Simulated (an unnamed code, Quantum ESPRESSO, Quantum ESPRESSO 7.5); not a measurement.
**Work function of Na(100), 5 layers, one monolayer of Ti on hollow sites**

Aim: the work function of each face of Na(100), 5 layers, one monolayer of Ti on hollow sites, and how it moves with functional, pseudopotentials and boundary condition.

Main program and level: Quantum ESPRESSO 7.5; plane-wave DFT, PBE, GBRV ultrasoft pseudopotentials (geometry and cross-check by the unnamed code with PAW datasets; geometry under PBE).

### Step 1. The structure

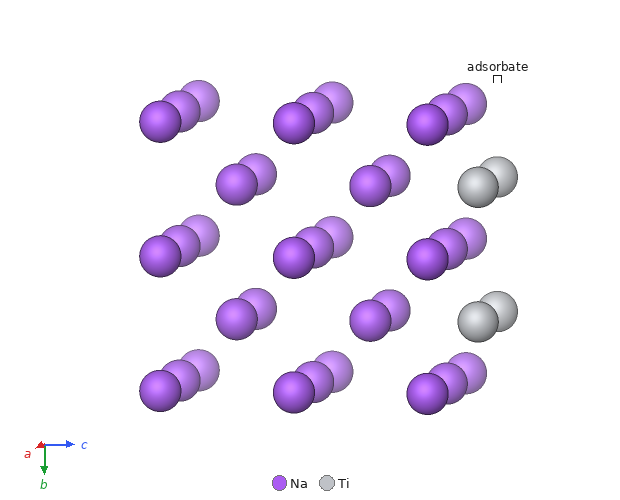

The starting structure, seen from the side, with the c axis across the page (sodium purple, titanium light grey). 2×2×1 cells are drawn. Some periodic images of atoms are drawn too.

The cell holds 6 atoms: 5 Na and 1 Ti. Cell: a = 4.230 Å, b = 4.230 Å, c = 27.460 Å, α = 90.0°, β = 90.0°, γ = 90.0°. It derives from Na. Vacuum lies along c.

Structure file:

```cif
data_structure
_symmetry_space_group_name_H-M 'P 1'
_symmetry_Int_Tables_number 1
_cell_length_a 4.2300
_cell_length_b 4.2300
_cell_length_c 27.4600
_cell_angle_alpha 90.000
_cell_angle_beta 90.000
_cell_angle_gamma 90.000
_cell_volume 491.34
loop_
_atom_site_label
_atom_site_type_symbol
_atom_site_fract_x
_atom_site_fract_y
_atom_site_fract_z
_atom_site_occupancy
Na1 Na 0.00000 0.00000 0.30226 1
Na2 Na 0.50000 0.50000 0.37928 1
Na3 Na 0.00000 0.00000 0.45630 1
Na4 Na 0.50000 0.50000 0.53332 1
Na5 Na 0.00000 0.00000 0.61034 1
Ti6 Ti 0.50000 0.50000 0.65756 1
```

### Step 2. Geometry from the unnamed code

The geometry comes first, from a plane-wave PAW code, so that the later runs on this slab share one structure.

input.yaml reads:

```yaml
crystal:
  lattice:
    - [4.23, 0.0, 0.0]
    - [0.0, 4.23, 0.0]
    - [0.0, 0.0, 27.46]
  atoms:
    - { symbol: Na, position: [0.0, 0.0, 0.3022578296] }
    - { symbol: Na, position: [0.5, 0.5, 0.3792789512] }
    - { symbol: Na, position: [0.0, 0.0, 0.4563000728] }
    - { symbol: Na, position: [0.5, 0.5, 0.5333211945] }
    - { symbol: Na, position: [0.0, 0.0, 0.6103423161] }
    - { symbol: Ti, position: [0.5, 0.5, 0.6575597846] }
kpoints:
  mp_grid: { grid: [6, 6, 1] }
hamiltonian:
  xc: pbe
scf:
  occupations: { method: fermi_dirac, width: 0.1 }
  convergence: { dr2_threshold: 1.0e-08 }
efield:
  axis: 3
  dipole_correction: true
  ramp_position: 0.97
  ramp_width: 0.04
relax:
  f_tol: 0.01
  constraints: [{ sites: [0, 1, 2] }]
output:
  write_potential: true
  write_density: true
  volumetric_format: npy
```

Launch:

```bash
> dft run input.yaml --threads 4 --pin off --max-ram 8192MiB --backend cpu --events-out ev --progress --plain --runs-dir out
```

Numbers of over 12 decimals in the logs are rounded to 6 here.

What it wrote:

```text
Engine: dft, x86_64-unknown-linux-gnu
Pseudopotentials: kind: paw
Pseudopotential: Na, paw, valence charge 9, recommended cutoff 420 eV (normal), Na.paw
Pseudopotential: Ti, paw, valence charge 12, recommended cutoff 420 eV (normal), Ti.paw
Functional definition: PBE
  parameter kappa = 0.804
  parameter beta = 0.066725
  exchange = pbe_x(kappa = kappa, mu = beta*pi^2/3)
  correlation = pbe_c(beta = beta)
Crystal: 6 atoms, lattice volume = 491.339 Å³
Basis set: ecut = 420 eV, 9471 PW (Γ), exchange–correlation on 60×60×384 points (8 copies of the dense FFT grid, shifted against one another)
Bands: 35, of which v1, the nominal top of the filled ones, is band 29 counted from 1 (28 counted from 0)
Symmetry: 8 space group operations
Space group: P4mm (ITA 99), of the structure as read, at distance tolerance 7.9e-5 Å
k-points: 10 of 36
Non-local potential: Na, projectors of the file, l = 0: 3, l = 1: 2, l = 2: 1
Non-local potential: Ti, projectors of the file, l = 0: 3, l = 1: 2, l = 2: 3, l = 3: 1
PAW form: soft (Blöchl's): semilocal exchange-correlation on the pseudo side does not see the compensation charge
PAW one-centre angular grid: Na, 110 points (default); XC on 64 Gauss nodes
PAW one-centre angular grid: Ti, 590 points (default); XC on 64 Gauss nodes
Initial density: superposition of atomic densities (neutral atoms: chi_scale 0, normalization atom), corrected by the library's trained network
Initial wavefunctions: pseudopotential atomic-orbital guess
Functional: x = pbe(κ = 0.804, μ = 0.219515), c = pbe(β = 0.066725)
SCF iter   1: F=—  HF=-9927.635870 eV  |F-HF|=—  |Δ(HF+E_count)|=         —  Δρ=7.95e-3  dr2=4.15e0  ethr=1.77e-3  p=-0.001 e·Å  D=-2.22e-4 V/Å  ΔV_dip=0.01 eV  dr2_dipole=2.51e0  V_vac-E_F(+/−)=3.07/3.06 eV  ⟨swp⟩=8.1  Hψ=1636  notcnv=0
efield: sawtooth ramp at fractional position 0.9700 (set: `efield.ramp_position`, or a place that a band, a saddle search or an elastic batch's reference lends), width 0.0400; the density the first Hamiltonian is built on has a dipole p = -0.001 e·Å; the dipole correction subtracts the counter field D = -2.22e-4 V/Å, which shifts the + side's vacuum level by +0.01 eV against the − side's; the planar-averaged density in the ramp window peaks in size at 1.2e-5 e/Å³
preconditioner: auto → LDOS  [metal: Δε(μ)=0.008 eV  Ē_g=1.673 eV  σ=0.100 eV  W_gap=0.02  n_scr=60 (ndim 8)  ℏωp=5.0 eV  f_vac=0.507  D(μ)=11.88/eV (n_scr^D=70)  β→1.0]
SCF iter   2: F=—  HF=-9927.544594 eV  |F-HF|=—  |Δ(HF+E_count)|=   9.13e-2  Δρ=8.65e-4  dr2=3.81e-2  ethr=1.77e-3  p=-0.075 e·Å  D=-2.78e-2 V/Å  ΔV_dip=0.76 eV  dr2_dipole=9.91e-3  V_vac-E_F(+/−)=3.28/2.51 eV  ⟨swp⟩=1.7  Hψ=441  notcnv=0
SCF iter   3: F=—  HF=-9927.543417 eV  |F-HF|=—  |Δ(HF+E_count)|=   1.18e-3  Δρ=5.91e-4  dr2=6.17e-3  ethr=6.69e-5  p=-0.068 e·Å  D=-2.49e-2 V/Å  ΔV_dip=0.68 eV  dr2_dipole=3.58e-3  V_vac-E_F(+/−)=3.33/2.64 eV  ⟨swp⟩=2.0  Hψ=420  notcnv=0
SCF iter   4: F=—  HF=-9927.543438 eV  |F-HF|=—  |Δ(HF+E_count)|=   2.07e-5  Δρ=5.14e-4  dr2=7.85e-4  ethr=1.08e-5  p=-0.071 e·Å  D=-2.60e-2 V/Å  ΔV_dip=0.71 eV  dr2_dipole=4.07e-5  V_vac-E_F(+/−)=3.34/2.63 eV  ⟨swp⟩=1.7  Hψ=359  notcnv=0
SCF iter   5: F=—  HF=-9927.543328 eV  |F-HF|=—  |Δ(HF+E_count)|=   1.10e-4  Δρ=1.14e-4  dr2=1.57e-4  ethr=1.38e-6  p=-0.072 e·Å  D=-2.64e-2 V/Å  ΔV_dip=0.72 eV  dr2_dipole=8.44e-6  V_vac-E_F(+/−)=3.35/2.63 eV  ⟨swp⟩=1.5  Hψ=357  notcnv=0
SCF iter   6: F=—  HF=-9927.543343 eV  |F-HF|=—  |Δ(HF+E_count)|=   1.49e-5  Δρ=5.04e-5  dr2=2.41e-5  ethr=2.75e-7  p=-0.072 e·Å  D=-2.67e-2 V/Å  ΔV_dip=0.73 eV  dr2_dipole=3.67e-7  V_vac-E_F(+/−)=3.36/2.63 eV  ⟨swp⟩=1.9  Hψ=414  notcnv=0
SCF iter   7: F=—  HF=-9927.543233 eV  |F-HF|=—  |Δ(HF+E_count)|=   1.10e-4  Δρ=1.43e-5  dr2=3.38e-6  ethr=4.22e-8  p=-0.073 e·Å  D=-2.69e-2 V/Å  ΔV_dip=0.74 eV  dr2_dipole=1.75e-6  V_vac-E_F(+/−)=3.37/2.63 eV  ⟨swp⟩=2.0  Hψ=452  notcnv=0
SCF iter   8: F=—  HF=-9927.543266 eV  |F-HF|=—  |Δ(HF+E_count)|=   3.25e-5  Δρ=5.17e-6  dr2=5.45e-7  ethr=5.92e-9  p=-0.073 e·Å  D=-2.69e-2 V/Å  ΔV_dip=0.74 eV  dr2_dipole=1.43e-7  V_vac-E_F(+/−)=3.37/2.63 eV  ⟨swp⟩=2.0  Hψ=418  notcnv=0
SCF iter   9: F=—  HF=-9927.543266 eV  |F-HF|=—  |Δ(HF+E_count)|=   9.93e-8  Δρ=1.04e-6  dr2=1.09e-8  ethr=9.56e-10  p=-0.073 e·Å  D=-2.70e-2 V/Å  ΔV_dip=0.74 eV  dr2_dipole=1.31e-10  V_vac-E_F(+/−)=3.37/2.63 eV  ⟨swp⟩=1.4  Hψ=354  notcnv=0
SCF iter  10: F=-9927.543266 eV  HF=-9927.543266 eV  |F-HF|=2.11e-10  |Δ(HF+E_count)|=   1.70e-8  Δρ=3.71e-7  dr2=2.73e-9  ethr=1.75e-11  p=-0.073 e·Å  D=-2.70e-2 V/Å  ΔV_dip=0.74 eV  dr2_dipole=1.08e-9  V_vac-E_F(+/−)=3.37/2.63 eV  ⟨swp⟩=8.1  Hψ=2018  notcnv=0
SCF 1 converged in 10 iterations: F = -9927.543266 eV  dr2 = 2.73e-9
  greatest PAW one-centre occupation: 0.999 electrons in one spin orbital (limit 2), on the Na atom at site 0 (counted from 0), in its partial waves of l = 0
relax step   1: F+E_penalty+E_count = -9927.54326573 eV  Δ(F+E_penalty+E_count) = +0.000e0 eV  max|allowed force component| = 1.480e-1 eV/Å  Δτ_max = 0.0000 Å  (10 SCF iters, accepted)
Initial density: handed on by an earlier stage of this run
Initial wavefunctions: those handed on with the density
iter 1 solved again at ethr=4.07e-6 eV; its pass at ethr=3.10e-3 eV (dr2=2.32e-3 eV) is discarded
SCF iter   1: F=—  HF=-9927.550143 eV  |F-HF|=—  |Δ(HF+E_count)|=         —  Δρ=5.23e-4  dr2=2.16e-3  ethr=4.07e-6  p=-0.073 e·Å  D=-2.70e-2 V/Å  ΔV_dip=0.74 eV  dr2_dipole=5.48e-4  V_vac-E_F(+/−)=3.37/2.63 eV  ⟨swp⟩=2.0  Hψ=1034  notcnv=0
efield: sawtooth ramp at fractional position 0.9700 (set: `efield.ramp_position`, or a place that a band, a saddle search or an elastic batch's reference lends), width 0.0400; the density the first Hamiltonian is built on has a dipole p = -0.073 e·Å; the dipole correction subtracts the counter field D = -2.70e-2 V/Å, which shifts the + side's vacuum level by +0.74 eV against the − side's; the planar-averaged density in the ramp window peaks in size at 1.1e-5 e/Å³
preconditioner: auto → LDOS  [metal: Δε(μ)=0.002 eV  Ē_g=1.706 eV  σ=0.100 eV  W_gap=0.00  n_scr=60 (ndim 8)  ℏωp=5.0 eV  f_vac=0.506  D(μ)=11.45/eV (n_scr^D=68)  β→1.0]
SCF iter   2: F=—  HF=-9927.550427 eV  |F-HF|=—  |Δ(HF+E_count)|=   2.84e-4  Δρ=7.81e-4  dr2=2.14e-3  ethr=3.79e-6  p=-0.073 e·Å  D=-2.70e-2 V/Å  ΔV_dip=0.74 eV  dr2_dipole=8.35e-5  V_vac-E_F(+/−)=3.38/2.64 eV  ⟨swp⟩=2.0  Hψ=649  notcnv=0
SCF iter   3: F=—  HF=-9927.550037 eV  |F-HF|=—  |Δ(HF+E_count)|=   3.90e-4  Δρ=2.27e-4  dr2=2.04e-4  ethr=3.76e-6  p=-0.073 e·Å  D=-2.69e-2 V/Å  ΔV_dip=0.74 eV  dr2_dipole=4.32e-6  V_vac-E_F(+/−)=3.37/2.63 eV  ⟨swp⟩=1.1  Hψ=351  notcnv=0
SCF iter   4: F=—  HF=-9927.550009 eV  |F-HF|=—  |Δ(HF+E_count)|=   2.76e-5  Δρ=2.26e-5  dr2=3.35e-6  ethr=3.58e-7  p=-0.073 e·Å  D=-2.69e-2 V/Å  ΔV_dip=0.74 eV  dr2_dipole=4.59e-10  V_vac-E_F(+/−)=3.37/2.63 eV  ⟨swp⟩=2.0  Hψ=385  notcnv=0
SCF iter   5: F=—  HF=-9927.549917 eV  |F-HF|=—  |Δ(HF+E_count)|=   9.24e-5  Δρ=1.57e-5  dr2=2.52e-6  ethr=5.87e-9  p=-0.073 e·Å  D=-2.68e-2 V/Å  ΔV_dip=0.74 eV  dr2_dipole=9.83e-8  V_vac-E_F(+/−)=3.37/2.63 eV  ⟨swp⟩=2.0  Hψ=594  notcnv=0
SCF iter   6: F=—  HF=-9927.549917 eV  |F-HF|=—  |Δ(HF+E_count)|=   2.24e-7  Δρ=4.22e-6  dr2=1.51e-7  ethr=4.43e-9  p=-0.073 e·Å  D=-2.68e-2 V/Å  ΔV_dip=0.74 eV  dr2_dipole=4.75e-9  V_vac-E_F(+/−)=3.37/2.63 eV  ⟨swp⟩=2.0  Hψ=389  notcnv=0
SCF iter   7: F=—  HF=-9927.549917 eV  |F-HF|=—  |Δ(HF+E_count)|=   4.14e-8  Δρ=1.11e-6  dr2=1.09e-8  ethr=2.66e-10  p=-0.073 e·Å  D=-2.68e-2 V/Å  ΔV_dip=0.74 eV  dr2_dipole=3.87e-9  V_vac-E_F(+/−)=3.37/2.63 eV  ⟨swp⟩=2.0  Hψ=418  notcnv=0
SCF iter   8: F=-9927.549917 eV  HF=-9927.549917 eV  |F-HF|=4.93e-10  |Δ(HF+E_count)|=   1.22e-8  Δρ=5.38e-7  dr2=2.37e-9  ethr=1.75e-11  p=-0.073 e·Å  D=-2.68e-2 V/Å  ΔV_dip=0.74 eV  dr2_dipole=2.45e-10  V_vac-E_F(+/−)=3.37/2.63 eV  ⟨swp⟩=7.7  Hψ=1901  notcnv=0
SCF 2 converged in 8 iterations: F = -9927.549917 eV  dr2 = 2.37e-9
relax step   2: F+E_penalty+E_count = -9927.54991720 eV  Δ(F+E_penalty+E_count) = -6.651e-3 eV  max|allowed force component| = 1.018e-1 eV/Å  Δτ_max = 0.0340 Å  (8 SCF iters, accepted)
SCF iter   1: F=—  HF=-9927.556567 eV  |F-HF|=—  |Δ(HF+E_count)|=         —  Δρ=1.01e-3  dr2=1.77e-2  ethr=2.10e-4  p=-0.073 e·Å  D=-2.68e-2 V/Å  ΔV_dip=0.74 eV  dr2_dipole=7.96e-3  V_vac-E_F(+/−)=3.36/2.62 eV  ⟨swp⟩=3.2  Hψ=690  notcnv=0
efield: sawtooth ramp at fractional position 0.9700 (set: `efield.ramp_position`, or a place that a band, a saddle search or an elastic batch's reference lends), width 0.0400; the density the first Hamiltonian is built on has a dipole p = -0.073 e·Å; the dipole correction subtracts the counter field D = -2.68e-2 V/Å, which shifts the + side's vacuum level by +0.74 eV against the − side's; the planar-averaged density in the ramp window peaks in size at 6.7e-6 e/Å³
preconditioner: auto → LDOS  [metal: Δε(μ)=0.037 eV  Ē_g=1.709 eV  σ=0.100 eV  W_gap=0.09  n_scr=60 (ndim 8)  ℏωp=5.0 eV  f_vac=0.505  D(μ)=11.48/eV (n_scr^D=68)  β→1.0]
SCF iter   2: F=—  HF=-9927.558195 eV  |F-HF|=—  |Δ(HF+E_count)|=   1.63e-3  Δρ=1.85e-3  dr2=1.13e-2  ethr=3.11e-5  p=-0.071 e·Å  D=-2.60e-2 V/Å  ΔV_dip=0.71 eV  dr2_dipole=7.68e-4  V_vac-E_F(+/−)=3.36/2.65 eV  ⟨swp⟩=1.0  Hψ=430  notcnv=0
SCF iter   3: F=—  HF=-9927.556319 eV  |F-HF|=—  |Δ(HF+E_count)|=   1.88e-3  Δρ=7.30e-4  dr2=2.12e-3  ethr=1.98e-5  p=-0.071 e·Å  D=-2.61e-2 V/Å  ΔV_dip=0.72 eV  dr2_dipole=1.09e-4  V_vac-E_F(+/−)=3.36/2.64 eV  ⟨swp⟩=1.0  Hψ=350  notcnv=0
SCF iter   4: F=—  HF=-9927.556012 eV  |F-HF|=—  |Δ(HF+E_count)|=   3.07e-4  Δρ=6.49e-5  dr2=6.57e-5  ethr=3.72e-6  p=-0.072 e·Å  D=-2.64e-2 V/Å  ΔV_dip=0.72 eV  dr2_dipole=1.71e-6  V_vac-E_F(+/−)=3.36/2.63 eV  ⟨swp⟩=1.7  Hψ=357  notcnv=0
SCF iter   5: F=—  HF=-9927.555901 eV  |F-HF|=—  |Δ(HF+E_count)|=   1.11e-4  Δρ=5.58e-5  dr2=4.69e-5  ethr=1.15e-7  p=-0.072 e·Å  D=-2.64e-2 V/Å  ΔV_dip=0.73 eV  dr2_dipole=8.30e-6  V_vac-E_F(+/−)=3.36/2.63 eV  ⟨swp⟩=2.0  Hψ=396  notcnv=0
SCF iter   6: F=—  HF=-9927.555901 eV  |F-HF|=—  |Δ(HF+E_count)|=   1.08e-7  Δρ=9.90e-6  dr2=9.74e-7  ethr=8.22e-8  p=-0.072 e·Å  D=-2.65e-2 V/Å  ΔV_dip=0.73 eV  dr2_dipole=7.15e-8  V_vac-E_F(+/−)=3.36/2.63 eV  ⟨swp⟩=2.0  Hψ=379  notcnv=0
SCF iter   7: F=—  HF=-9927.555928 eV  |F-HF|=—  |Δ(HF+E_count)|=   2.70e-5  Δρ=3.96e-6  dr2=8.26e-8  ethr=1.71e-9  p=-0.072 e·Å  D=-2.65e-2 V/Å  ΔV_dip=0.73 eV  dr2_dipole=2.25e-9  V_vac-E_F(+/−)=3.36/2.63 eV  ⟨swp⟩=2.0  Hψ=605  notcnv=0
SCF iter   8: F=—  HF=-9927.555928 eV  |F-HF|=—  |Δ(HF+E_count)|=   8.21e-9  Δρ=2.26e-6  dr2=5.01e-8  ethr=1.45e-10  p=-0.072 e·Å  D=-2.65e-2 V/Å  ΔV_dip=0.73 eV  dr2_dipole=3.05e-10  V_vac-E_F(+/−)=3.36/2.64 eV  ⟨swp⟩=2.0  Hψ=596  notcnv=0
SCF iter   9: F=-9927.555928 eV  HF=-9927.555928 eV  |F-HF|=3.20e-10  |Δ(HF+E_count)|=  8.89e-10  Δρ=5.01e-7  dr2=3.10e-9  ethr=1.75e-11  p=-0.072 e·Å  D=-2.65e-2 V/Å  ΔV_dip=0.73 eV  dr2_dipole=1.60e-12  V_vac-E_F(+/−)=3.36/2.64 eV  ⟨swp⟩=6.6  Hψ=1981  notcnv=0
SCF 3 converged in 9 iterations: F = -9927.555928 eV  dr2 = 3.10e-9
relax step   3: F+E_penalty+E_count = -9927.55592765 eV  Δ(F+E_penalty+E_count) = -6.010e-3 eV  max|allowed force component| = 4.975e-3 eV/Å  Δτ_max = 0.0841 Å  (9 SCF iters, accepted)
NSCF: frozen V_eff on 10 k-points
the band table was solved once a step of the walk had ended and its energy, with any forces and stress, was formed, with the checks that follow a solve (1472 applications of the Hamiltonian). They found nothing against the state; the energy, forces and stress were not computed again (output.eigenvalues in the input reference)
WARN: The output density's exchange-correlation potential varies sharply where the density is thin. Do not read a vacuum level from v_tot or v_xc, or from such a field of the output density. On a cell that repeats whose density bears no net charge and no dipole along the vacuum's axis use v_es (v_loc + v_h of the components); under efield.dipole_correction with no amplitude use v_es + v_field, which holds any externa [...]
SCF converged after 9 iterations
Free energy (F): -9927.555928 eV
Harris-Foulkes:  -9927.555928 eV  (|F-HF|=3.20e-10)
Internal energy: -9927.194302 eV  (E = F + TS)
E sigma→0 (E₀):  -9927.375115 eV
Entropy (-TS):   -0.361626 eV (-60.271 meV/atom)
Fermi energy:    -0.585814 eV
Dipole field:    D = -0.026494 V/Å  (p = -0.071940 e·Å, saw-weighted, corrected)
Work function:   Φ+ = 3.3626 eV   Φ− = 2.6350 eV
Levels:          The Fermi level and band energies are counted from a zero that moves with the ramp; work functions are not
--- Per-component energies (eV) ---
  E_band       = -1634.944501
  E_kinetic    = 866.427905
  E_local      = -32167.612009  (includes V_loc(G=0)·N_el)
  E_nonlocal   = 588.551277
  E_hartree    = 14905.211845
  E_xc         = -283.704387
  E_vxc        = -360.843369  (∫ρ·V_xc dr)
  E_paw        = -2364.714952  (= ΣΔE_a)
  E_vpaw       = -372.254123  (= ΣTr[D̂ρ^β])
  E_aug_tail   = -0.000044  (compensation charges beyond the density's cutoff)
  E_efield     = 0.000953  (sawtooth field / dipole correction)
  E_vefield    = 0.360716  (∫n·V_field dr)
  E_ewald      = 8528.645110
  E_smearing   = -0.361626  (= −TS)
  E_closure    = 0.000000  (closes the sum)
  Σ components = -9927.555928   (vs F -9927.555928, Δ=0.00e0)
--- Forces (eV/Å), atoms counted from 1 ---
  atom   1  Na     0.00000000     0.00000000     0.01371397
  atom   2  Na     0.00000000     0.00000000     0.01932131
  atom   3  Na    -0.00000000     0.00000000    -0.03255433
  atom   4  Na     0.00000000     0.00000000    -0.00482749
  atom   5  Na    -0.00000000     0.00000000     0.00497454
  atom   6  Ti    -0.00000000     0.00000000    -0.00065696
  max |Σ_I F_I| component: 2.89e-5 eV/Å
--- Band table (eV; the first three rows and the last of 10) ---
  k-point 0: bands = [... 25 lower, -3.3467, -2.4203, -1.3011, -0.7606, -0.4503, -0.1337, -0.1337, -0.0188, ... 2 higher]
  k-point 1: bands = [... 25 lower, -3.1065, -2.1853, -1.1120, -0.7200, -0.4393, -0.2538, -0.1249, 0.0149, ... 2 higher]
  k-point 2: bands = [... 25 lower, -2.4038, -1.5175, -0.8570, -0.6197, -0.5173, -0.1257, -0.1049, 0.0236, ... 2 higher]
  k-point 9: bands = [... 25 lower, -0.6564, -0.6564, -0.5994, 0.2894, 0.3628, 0.3628, 0.6639, 0.6639, ... 2 higher]
--- Relaxed structure (3 steps of the walk, 3 accepted, 0 SCFs on fresh bases) ---
  F+E_penalty+E_count = -9927.55592765 eV   max|allowed force component| = 4.975e-3 eV/Å
  atoms:
    - { symbol: Na, position: [0.0, 0.0, 0.3022578296] }
    - { symbol: Na, position: [0.5, 0.5, 0.3792789512] }
    - { symbol: Na, position: [0.0, 0.0, 0.4563000728] }
    - { symbol: Na, position: [0.5, 0.5, 0.535722] }
    - { symbol: Na, position: [0, 0.0, 0.606040] }
    - { symbol: Ti, position: [0.5, 0.5, 0.658900] }
```

Wall time 22 s (4 threads of Intel Xeon Platinum 8259CL at 2.50GHz (Skylake/Cascade Lake), shared host); peak memory 0.86 GiB.

Step by step:

```csv
step,energy less that of the first step (eV),largest force component (eV/Å)
1,0.0000,0.1480
2,-0.0067,0.1018
3,-0.0127,0.0050
```

Forces are held to the 8 operations that the run works with; a distortion that breaks them can't arise in this run.

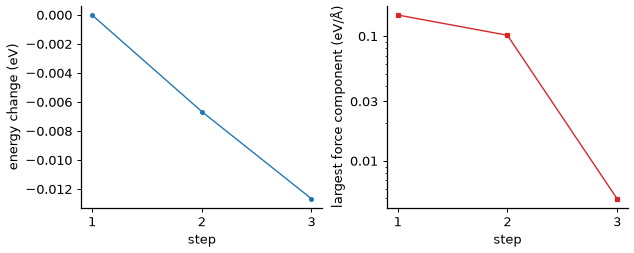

Energy and largest force along the relaxation.

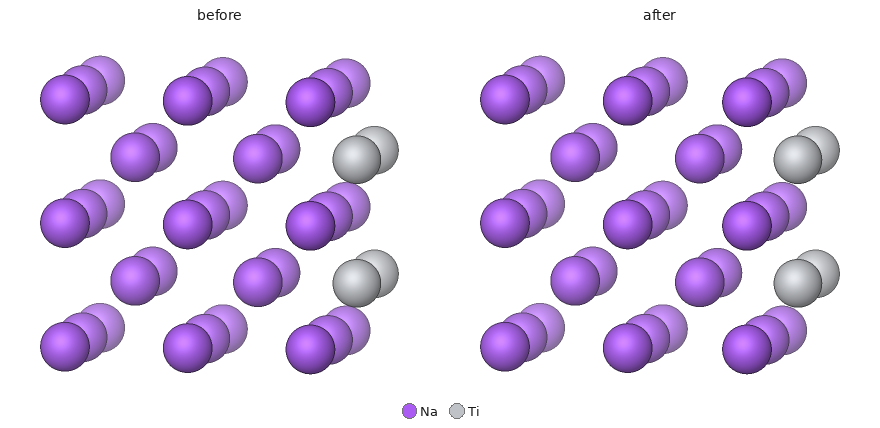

The structure before and after the relaxation, drawn at the same scale.

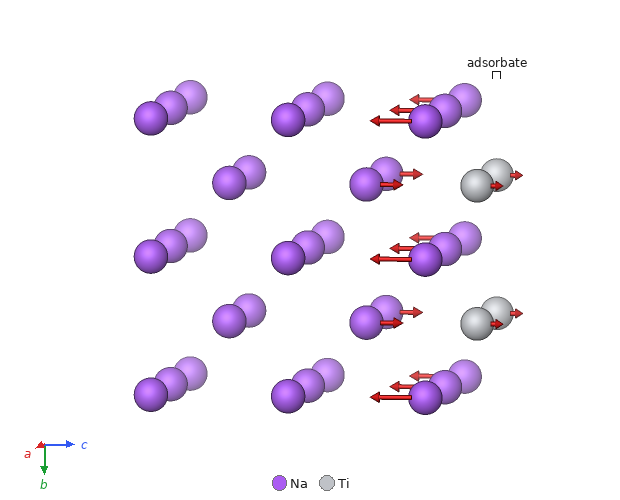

Displacements in the relaxation, exaggerated; the longest in the cell stands for 0.12 Å. 2×2×1 cells are drawn. Some periodic images of atoms are drawn too.

The atoms that moved most (Å):

```
atom     dx     dy      dz  length
 Na5  0.000  0.000  -0.118   0.118
 Na4  0.000  0.000   0.066   0.066
 Ti6  0.000  0.000   0.037   0.037
```

Final coordinates:

```xyz
6
Lattice="4.2300 0.0000 0.0000 0.0000 4.2300 0.0000 0.0000 0.0000 27.4600" Properties=species:S:1:pos:R:3
Na    0.0000    0.0000    8.3000
Na    2.1150    2.1150   10.4150
Na    0.0000    0.0000   12.5300
Na    2.1150    2.1150   14.7109
Na    0.0000    0.0000   16.6418
Ti    2.1150    2.1150   18.0934
```

The relaxation lowers the energy by 2 meV an atom. Held were the atoms numbered 1, 2 and 3; the forces quoted are those on the free ones.

Numbers from this step:

| Property | Result |
| --- | --- |
| free energy | -9927.5559 eV |
| energy at zero smearing | -9927.3751 eV |
| smearing term TS | 0.3616 eV |
| Fermi energy | -0.5858 eV |
| symmetry operations | 8 |
| work function of the upper face | 3.363 eV |
| work function of the lower face | 2.635 eV |
| dipole along the normal | -0.07194 e·Å |

(Continued in part 2 of 7.)

[Logs are printed without paths, hosts, clocks, repeated set-up lines and the standing remarks that a program may print on its own settings, such as how far it seeks lower states.]

[Hosts, paths, dates, database ids (printed as entryN), source tags and the programs' standing remarks are cut or masked in the printed files.]

[Maps of the electrostatic potential energy from the unnamed code leave out the sawtooth potential of an applied field or a dipole correction, so their vacuum need not be flat; planar profiles and work functions include it.]
